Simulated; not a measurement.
CH$_{8}$ClFSi$_{3}$: several calculations on one system

## 1. Relaxation

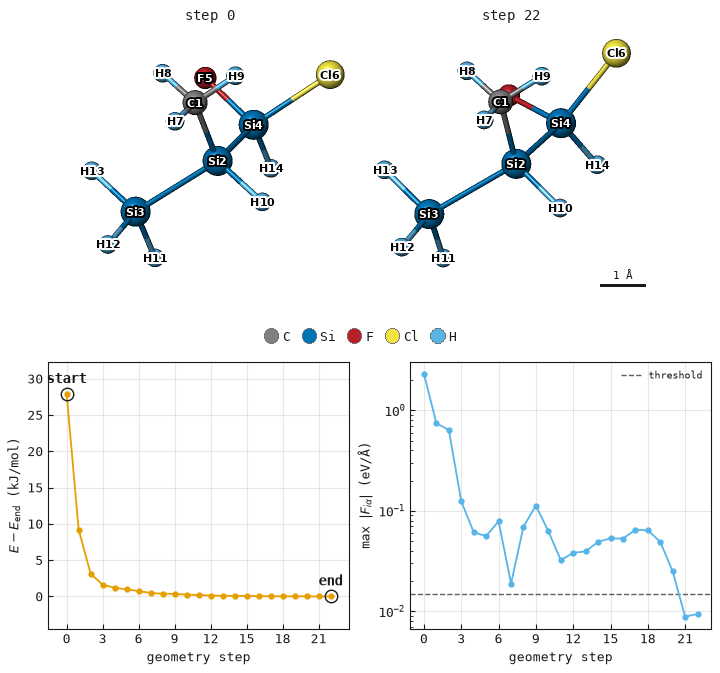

First and last geometry of a relaxation of CH8ClFSi3, with the history of the run. Style: ball-and-stick. Shown from a free direction.

The run was meant to prepare an end point of a later path (torsion) calculation, from a guessed geometry; whether the relaxed structure still is that end point isn't judged here.

Computed with RKS PBE/def2-SVP.

Input
```yaml
crystal:
  periodic: [false, false, false]
  atoms:
    - { symbol: C, position_ang: [-0.0482, -1.9473, 0.266] }
    - { symbol: Si, position_ang: [0.4304, -0.1561, 0.4923] }
    - { symbol: Si, position_ang: [1.2741, 0.6911, -1.4647] }
    - { symbol: Si, position_ang: [-1.299, 1.2118, 0.8504] }
    - { symbol: F, position_ang: [-2.4192, 1.0597, -0.3695] }
    - { symbol: Cl, position_ang: [-2.3148, 0.6934, 2.5965] }
    - { symbol: H, position_ang: [0.7826, -2.5441, 0.0186] }
    - { symbol: H, position_ang: [-0.7845, -1.9848, -0.5655] }
    - { symbol: H, position_ang: [-0.5573, -2.2856, 1.2033] }
    - { symbol: H, position_ang: [1.4341, -0.0652, 1.6255] }
    - { symbol: H, position_ang: [1.6473, 2.1226, -1.2508] }
    - { symbol: H, position_ang: [2.5552, -0.0508, -1.8057] }
    - { symbol: H, position_ang: [0.2777, 0.5908, -2.5746] }
    - { symbol: H, position_ang: [-0.9914, 2.6354, 1.007] }
basis:
  gaussian: { orbitals: def2-SVP }
hamiltonian:
  xc: pbe
relax:
  f_tol: 0.015
  max_steps: 40
output:
  orbitals: {}
```

Run as
```bash
dft run input.yaml --threads 2 --pin off --max-ram 3072MiB --backend cpu --events-out ev --progress --plain --runs-dir out
```

Q: Read the history and describe the run.

A: It converged. The atom that moves furthest after the best rigid fit is Cl6 (0.62 Å). Largest moves by element: Cl 0.62 Å, H 0.59 Å, F 0.51 Å, Si 0.18 Å, C 0.11 Å. Near-neighbour distances that change, for instance: Si2–Si4 2.234 → 2.353 Å, Si2–Si3 2.293 → 2.358 Å, C1–H7 1.052 → 1.108 Å, Si4–H14 1.465 → 1.502 Å. Bond angles that change, for instance: Si3–Si2–Si4 101.3° → 108.0°, C1–Si2–Si4 114.1° → 109.0°, Si4–Si2–H10 110.8° → 106.4°. Among other motions, groups turn about Si2–Si4 by about 25°. Over 22 geometry steps the energy falls by 27.9 kJ/mol. Largest force component: 2.3 eV/Å at the start, 0.0094 eV/Å at the end. The run took 74 s on 2 threads of Arm Neoverse V2, with other jobs on the host, peak memory 0.2 GiB.

```csv
step,"E − E(0), kJ/mol","largest force component, eV/Å"
0,0.00,2.3019
1,-18.67,0.7418
2,-24.76,0.6372
3,-26.26,0.1241
4,-26.69,0.0611
5,-26.91,0.0560
6,-27.13,0.0786
7,-27.40,0.0188
8,-27.51,0.0694
9,-27.53,0.1124
10,-27.62,0.0628
11,-27.69,0.0323
12,-27.76,0.0381
13,-27.78,0.0395
14,-27.81,0.0490
15,-27.82,0.0532
16,-27.84,0.0529
17,-27.85,0.0645
18,-27.86,0.0639
19,-27.87,0.0491
20,-27.88,0.0249
21,-27.88,0.0088
22,-27.88,0.0094
```

## 2. Relaxation

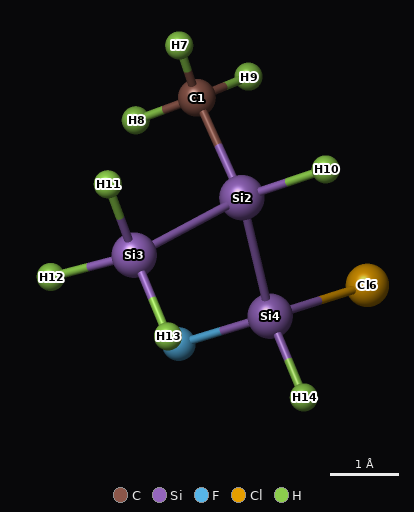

CH₈ClFSi₃, before the relaxation. A ball-and-stick model, seen from a free direction.

The run was meant to prepare an end point of a later path (torsion) calculation, from a guessed geometry; whether the relaxed structure still is that end point isn't judged here.

Level of theory: RKS PBE/def2-SVP.

The input:
```yaml
crystal:
  periodic: [false, false, false]
  atoms:
    - { symbol: C, position_ang: [-0.0482, -1.9473, 0.266] }
    - { symbol: Si, position_ang: [0.4304, -0.1561, 0.4923] }
    - { symbol: Si, position_ang: [1.2741, 0.6911, -1.4647] }
    - { symbol: Si, position_ang: [-1.299, 1.2118, 0.8504] }
    - { symbol: F, position_ang: [-2.4192, 1.0597, -0.3695] }
    - { symbol: Cl, position_ang: [-2.3148, 0.6934, 2.5965] }
    - { symbol: H, position_ang: [0.7826, -2.5441, 0.0186] }
    - { symbol: H, position_ang: [-0.7845, -1.9848, -0.5655] }
    - { symbol: H, position_ang: [-0.5573, -2.2856, 1.2033] }
    - { symbol: H, position_ang: [1.4341, -0.0652, 1.6255] }
    - { symbol: H, position_ang: [2.48069, -0.10063, -1.85396] }
    - { symbol: H, position_ang: [0.2456, 0.49448, -2.56536] }
    - { symbol: H, position_ang: [1.64302, 2.13239, -1.31862] }
    - { symbol: H, position_ang: [-0.9914, 2.6354, 1.007] }
basis:
  gaussian: { orbitals: def2-SVP }
hamiltonian:
  xc: pbe
relax:
  f_tol: 0.015
  max_steps: 40
output:
  orbitals: {}
```

Command:
```bash
dft run input.yaml --threads 2 --pin off --max-ram 3072MiB --backend cpu --events-out ev --progress --plain --runs-dir out
```

Where does the relaxation end?

Answer. The largest move after the best rigid fit is that of Cl6, 0.61 Å. By element the largest moves are Cl 0.61 Å, H 0.58 Å, F 0.51 Å, Si 0.20 Å, C 0.12 Å. Some distances before and after: Si2–Si4 2.234 → 2.353 Å, Si2–Si3 2.293 → 2.358 Å, C1–H7 1.052 → 1.108 Å, Si4–H14 1.465 → 1.501 Å. Among the angles between lasting bonds that change: Si3–Si2–Si4 101.3° → 107.8°, C1–Si2–Si4 114.1° → 109.1°, Si4–Si2–H10 110.8° → 106.4°. Among other motions, groups turn about Si2–Si4 by about 25°. After 23 geometry steps the energy has fallen by 6.55 kcal/mol. The largest force component goes from 2.3 to 0.0082 eV/Å. The forces were under the threshold at step 9 (counted from 0), but the run went on from there. Cost: 76 s on 2 threads of Arm Neoverse V2, with other jobs on the host, peak memory 0.2 GiB.

Final geometry:

```xyz
14

C    -0.0937   -1.9238    0.3724
Si    0.4722   -0.1119    0.4223
Si    1.3307    0.6335   -1.6433
Si   -1.3615    1.2544    0.9754
F    -2.2371    1.5373   -0.3870
Cl   -2.5912    0.2291    2.3143
H     0.7698   -2.6025    0.2234
H    -0.8127   -2.0838   -0.4556
H    -0.5965   -2.1896    1.3238
H     1.5052    0.1020    1.5031
H     2.6057   -0.0913   -1.9887
H     0.3214    0.3768   -2.7304
H     1.6172    2.1107   -1.5875
H    -1.0533    2.5936    1.5799
```

The end point in the same view:

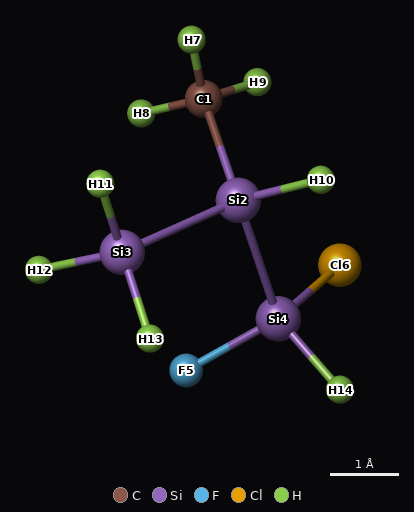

## 3. Path

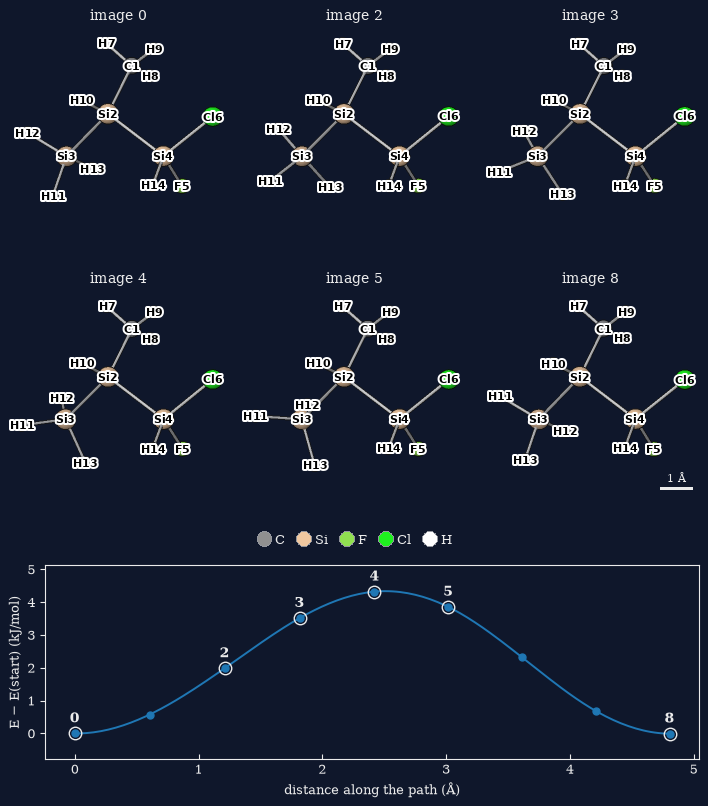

NEB run on CH₈ClFSi₃. Images are numbered from 0 (start) to 8 (end). The picture is a ball-and-stick view, seen at a tilt.

The calculation used RKS PBE/def2-SVP. Run with 7 movable images; climbing image; force threshold 0.05 eV/Å; iteration limit 48; starting path by image-dependent pair potential.

### Read off the barrier and say what moves.

The motion is a rotation about the Si2–Si3 bond by about 120°. No bond forms or breaks between the ends. The barrier is about 4.32 kJ/mol in both directions, with image 4 at the top; the ends have the same energy. The band converged in 4 iterations. The largest component of the band force went from 0.63 to 0.037 eV/Å. The climbing image converged on the top of the path. Its vibrational analysis gives one imaginary mode (95i cm⁻¹), as a transition state must have.
